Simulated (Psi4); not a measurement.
# C2H6Se (dimethyl selenide) at CCSD(T)/cc-pVDZ

Aim: the energy change on altering one bond length of C2H6Se (dimethyl selenide) at CCSD(T)/cc-pVDZ, from 2 runs. 

The calculation is run with Psi4 1.11.

1 further run of the same task is left out (set aside as unsound or not needed).

### 1 Starting point

C2H6Se: 9 atoms, total charge 0, spin state singlet. SMILES: `C[Se]C`. Geometry: relaxed at PBE0-D4/def2-TZVP.

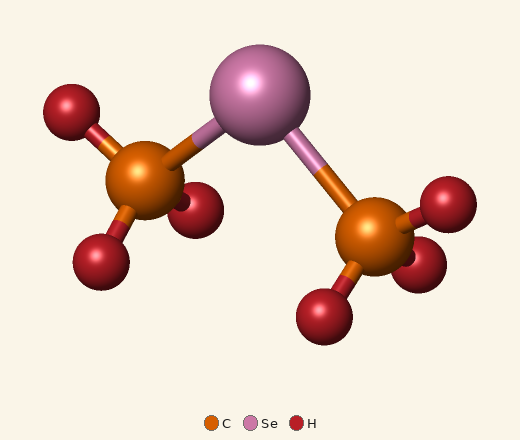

The structure, seen from a chosen angle (carbon orange, selenium pink, hydrogen red).

### 2 The energy at CCSD(T)/cc-pVDZ

Contents of run_ase.py:

```python
import numpy as np
from ase.calculators.psi4 import Psi4
from ase import Atoms

atoms = Atoms(['C', 'Se', 'C', 'H', 'H', 'H', 'H', 'H', 'H'], positions=[
    [-0.594400, 0.668400, -1.138000],
    [1.137100, 0.569700, -0.268200],
    [0.625700, -0.672800, 1.131400],
    [-0.892600, -0.313800, -1.503200],
    [-0.489400, 1.349300, -1.982000],
    [-1.343000, 1.060700, -0.450400],
    [-0.158200, -0.242200, 1.753800],
    [0.291600, -1.615500, 0.699100],
    [1.511500, -0.850200, 1.740300],
])
calc = Psi4(atoms=atoms, method='ccsd(t)', basis='cc-pVDZ', memory='1600MB', num_threads=1, charge=0, multiplicity=1, label='c2h6se')
calc.psi4.set_options({'puream': True, 'e_convergence': 1e-09, 'd_convergence': 1e-08, 'scf_type': 'pk', 'num_frozen_docc': 11})
atoms.calc = calc

print(f'energy: {atoms.get_potential_energy():.6f} eV')
```

Command:

```sh
python run_ase.py
```

c2h6se.dat:

```text
[...]
  Running in c1 symmetry.
[...]
  Nuclear repulsion =  187.068899557279138
[...]
  Multiplicity = 1
[...]
  Nalpha       = 26
  Nbeta        = 26
[...]
    Number of basis functions: 85
[...]
   @RHF iter   1: -2478.77933098051608   -3.17688e+00   9.25937e-03 ADIIS/DIIS
[...]
   @RHF iter  11: -2479.03677121052169   -9.09495e-13   1.65103e-09 DIIS
[...]
    Orbital Energies [Eh]
    ---------------------
    Doubly Occupied:
       1A   -460.862690     2A    -60.660667     3A    -54.263338
       4A    -54.262805     5A    -54.261875     6A    -11.254702
       7A    -11.254688     8A     -8.901721     9A     -6.636984
      10A     -6.633574    11A     -6.627177    12A     -2.621769
      13A     -2.620153    14A     -2.611960    15A     -2.608040
      16A     -2.607077    17A     -1.024075    18A     -0.945010
      19A     -0.789673    20A     -0.593522    21A     -0.592348
      22A     -0.570443    23A     -0.564963    24A     -0.466579
      25A     -0.413372    26A     -0.313569
[...]
  @RHF Final Energy: -2479.03677121052169
   => Energetics <=
    Nuclear Repulsion Energy =            187.0688995572791384
    One-Electron Energy =               -3822.2857925799858094
    Two-Electron Energy =                1156.1801218121850070
    Total Energy =                      -2479.0367712105216924
[...]
 Multipole Moments:
 ------------------------------------------------------------------------------------
     Multipole            Electronic (a.u.)      Nuclear  (a.u.)        Total (a.u.)
 ------------------------------------------------------------------------------------
 L = 1.  Multiply by 2.5417464519 to convert [e a0] to [Debye]
 Dipole X            :          8.6547616           -9.1958005           -0.5410389
 Dipole Y            :          4.4134682           -4.6893379           -0.2758697
 Dipole Z            :         -2.0444592            2.1722450            0.1277858
 Magnitude           :                                                    0.6206097
[...]
      * MP2 total energy                      = -2479.467832100638589
[...]
      * CCSD total energy                     = -2479.511611653090313
[...]
      * CCSD(T) total energy                  = -2479.525147490062864
```

Standard output:

```text
energy: -67471.315945 eV
```

Run time: 72 s. Hardware: 1 thread of AMD EPYC 7R43 (Zen 3), shared host; peak memory 0.52 GiB.

### 3 The distorted shape

Contents of job.inp:

```
memory 1600 mb

molecule molecule1 {
  0 1
  C     -0.646897     0.327971    -0.716026
  Se     1.084603     0.229271     0.153774
  C      0.573203    -1.013229     1.553374
  H     -0.945097    -0.654229    -1.081226
  H     -0.489400     1.349300    -1.982000
  H     -1.395497     0.720271    -0.028426
  H     -0.210697    -0.582629     2.175774
  H      0.239103    -1.955929     1.121074
  H      1.459003    -1.190629     2.162274
  units angstrom
  symmetry c1
}

set basis cc-pVDZ
set reference rhf
set puream true
set e_convergence 1e-09
set d_convergence 1e-08
set scf_type pk
set num_frozen_docc 11

energy('ccsd(t)')
```

Command:

```sh
psi4 -n 1 job.inp job.out
```

job.out:

```text
[...]
  Running in c1 symmetry.
[...]
  Nuclear repulsion =  184.855823223406190
[...]
  Multiplicity = 1
[...]
  Nalpha       = 26
  Nbeta        = 26
[...]
    Number of basis functions: 85
[...]
   @RHF iter   1: -2478.67626247715907   -3.32781e+00   9.35384e-03 DIIS/ADIIS
[...]
   @RHF iter  12: -2478.95244867458769   -4.54747e-13   3.09488e-09 DIIS
[...]
    Orbital Energies [Eh]
    ---------------------
    Doubly Occupied:
       1A   -460.869552     2A    -60.667407     3A    -54.270099
       4A    -54.269530     5A    -54.268559     6A    -11.303111
       7A    -11.259692     8A     -8.908434     9A     -6.643696
      10A     -6.640277    11A     -6.633652    12A     -2.628673
      13A     -2.627008    14A     -2.618560    15A     -2.614539
      16A     -2.613529    17A     -1.023587    18A     -0.932222
      19A     -0.787385    20A     -0.602365    21A     -0.585887
      22A     -0.573209    23A     -0.517186    24A     -0.432444
      25A     -0.413473    26A     -0.318641
[...]
  @RHF Final Energy: -2478.95244867458769
   => Energetics <=
    Nuclear Repulsion Energy =            184.8558232234061904
    One-Electron Energy =               -3817.5711084925578689
    Two-Electron Energy =                1153.7628365945640780
    Total Energy =                      -2478.9524486745876857
[...]
 Multipole Moments:
 ------------------------------------------------------------------------------------
     Multipole            Electronic (a.u.)      Nuclear  (a.u.)        Total (a.u.)
 ------------------------------------------------------------------------------------
 L = 1.  Multiply by 2.5417464519 to convert [e a0] to [Debye]
 Dipole X            :          8.6582661           -9.1438752           -0.4856091
 Dipole Y            :          3.9299158           -4.3526156           -0.4226998
 Dipole Z            :         -1.4117197            1.7548656            0.3431458
 Magnitude           :                                                    0.7295480
[...]
      * MP2 total energy                      = -2479.391372971156670
[...]
      * CCSD total energy                     = -2479.438421516057133
[...]
      * CCSD(T) total energy                  = -2479.453668257830032
[...]
```

Wall time 77 s (1 thread of AMD EPYC 7R43 (Zen 3), shared host); peak memory 0.49 GiB.

### 4 Summary of results

At CCSD(T)/cc-pVDZ, 11 core orbitals frozen:

| quantity | value |
| --- | --- |
| first shape: total energy | -2479.52515 Eh |
| first shape: HOMO energy (Hartree–Fock orbitals) | -8.53 eV |
| first shape: LUMO energy (Hartree–Fock orbitals) | 4.37 eV |
| first shape: HOMO–LUMO gap (Hartree–Fock orbitals) | 12.91 eV |
| first shape: correlation energy (11 core orbitals frozen) | -488.4 mEh |
| first shape: (T) correction | -13.54 mEh |
| first shape: T1 diagnostic | 0.007 |
| distorted shape: total energy | -2479.45367 Eh |
| distorted shape: HOMO energy (Hartree–Fock orbitals) | -8.67 eV |
| distorted shape: LUMO energy (Hartree–Fock orbitals) | 3.26 eV |
| distorted shape: HOMO–LUMO gap (Hartree–Fock orbitals) | 11.93 eV |
| distorted shape: correlation energy (11 core orbitals frozen) | -501.2 mEh |
| distorted shape: (T) correction | -15.25 mEh |
| distorted shape: T1 diagnostic | 0.009 |
| energy change with the C1–H5 bond stretched from 1.089 to 1.634 Å | 1.945 eV |

With the C1–H5 bond stretched from 1.089 to 1.634 Å the energy rises by 1.95 eV (45 kcal/mol). The first shape isn't relaxed at this level, so the change isn't measured from a minimum. The triples (first shape) make up 2.8 % of the correlation energy. The triples (distorted shape) make up 3.0 % of the correlation energy.
